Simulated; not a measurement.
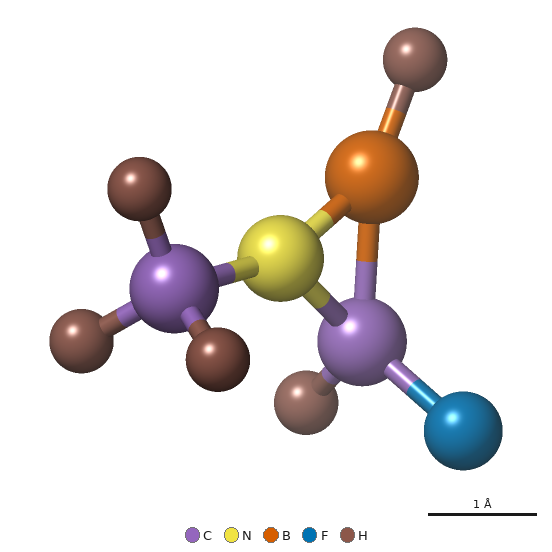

Rendered structure (ball-and-stick style). Every bond is drawn as one stick, whatever its order.

The geometry was computed by an optimisation with PBE0-D4/def2-TZVP.

Question: Count the atoms of each element.

Answer: C2H5BFN, 10 atoms: 2 carbon, 5 hydrogen, 1 boron, 1 fluorine and 1 nitrogen.

Question: How many atoms are distinct by symmetry?

Answer: 10: 1 C, 1 N, 1 B, 1 C, 1 F, 1 H, 1 H, 1 H, 1 H, 1 H.

Question: What is its SMILES?

Answer: CN1B[C@H]1F

More results for the same structure follow; atom numbers are the same in all pictures, views and colours differ.

**Dipole moment**

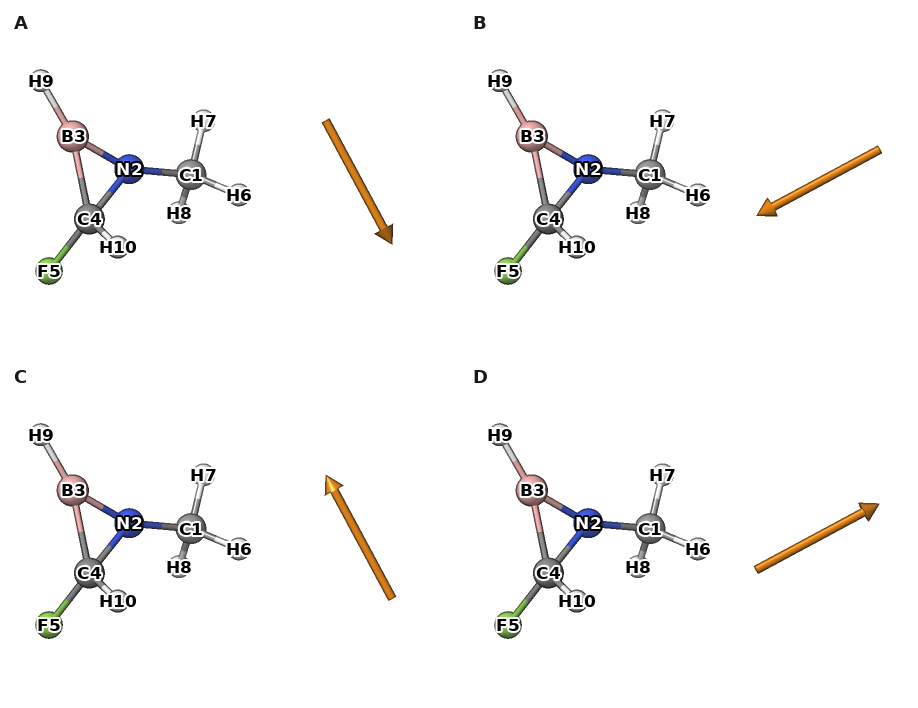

The same molecule four times, each with an arrow. Method: RKS B3LYP-D4/def2-TZVPP.

Question: Which arrow points along the dipole moment, from the negative to the positive end?

Answer: D. The dipole moment is 2.64 D; it points from the side of F5 to the side of H7 (the outermost atoms at the two ends).

**Vibrations**

Harmonic vibrations computed with RKS PBE0-D4/def2-TZVP at a stationary point of the same level.

Question: List the wavenumbers.

Answer: 24 modes: 135, 171, 272, 410, 545, 716, 797, 910, 948, 1023, 1047, 1133, 1152, 1248, 1351, 1439, 1480, 1492, 1636, 2755, 3046, 3115, 3122, 3146 cm⁻¹.

**Charges**

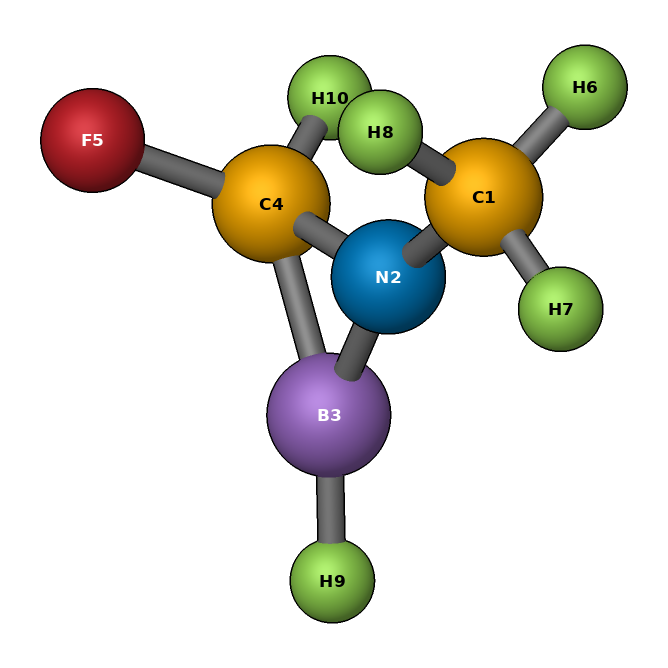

The questions are on Mulliken charges. Method: RKS ωB97M-V/def2-TZVPP.

Question: Which atom carries the highest charge (most positive or least negative)?

Answer: H8 (0.14 e).

Question: And the lowest?

Answer: F5 (−0.25 e).

Give the Mulliken charges atom by atom.

```
atom  value (e)
  C1      −0.21
  N2      −0.02
  B3      −0.24
  C4       0.12
  F5      −0.25
  H6       0.12
  H7       0.12
  H8       0.14
  H9       0.11
 H10       0.10
```

**Electronic properties**

Properties computed with RKS r2SCAN0-D4/def2-TZVPP.

Question: Give the dispersion correction at this level.

Answer: −4.4 kJ/mol.

Question: Give the HOMO energy (Kohn–Sham orbital) at this level.

Answer: −7.97 eV.

Question: What is the LUMO energy (Kohn–Sham orbital)?

Answer: 0.10 eV.

Mulliken values depend strongly on the basis set and can even reverse the polarity of a bond.

Wall-clock times with 10 atoms in the input: B3LYP-D4/def2-TZVPP single point, 16 s; r2SCAN0-D4/def2-TZVPP single point, 17 s; wB97M-V/def2-TZVPP single point, 32 s; PBE0-D4/def2-TZVP relaxation, 82 s; PBE0-D4/def2-TZVP vibrational analysis, 9.2 min. They ran on 2 threads of AMD EPYC. Launch command: `dft run in.yaml --threads 2 --pin off --events-out ev --progress --plain --max-ram 4352MiB`. Each time covers all that its run computed. The hosts were shared with other jobs. The program was a development build.
